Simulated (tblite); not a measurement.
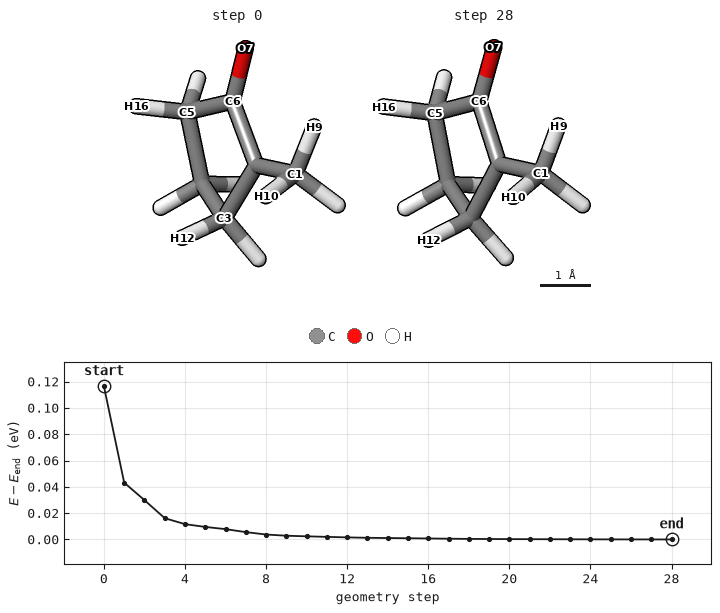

First and last geometry of a relaxation of C6H9O (multiplicity 2), with the history of the run. The picture is a stick view, seen from a free direction.

These are results of GFN2-xTB geometry optimisation, gas phase in tblite, not measurements. 

Read the history and describe the run.

It converged. After 28 geometry steps the energy has fallen by 0.116 eV. The largest move after the best rigid fit is that of a C atom, 0.073 Å. By element the largest moves are C 0.073 Å, H 0.055 Å, O 0.053 Å. Some distances before and after: C–C 1.475 → 1.427 Å, C–C 1.500 → 1.524 Å, C–C 1.513 → 1.536 Å, C–H 1.108 → 1.091 Å. Among the angles between lasting bonds that change: C–C–C 107.9° → 111.0°, C–C–H 112.3° → 109.4°, H–C–H 110.5° → 107.8°. The run took 0.14 s on 1 thread of Arm Neoverse V1 (shared host).
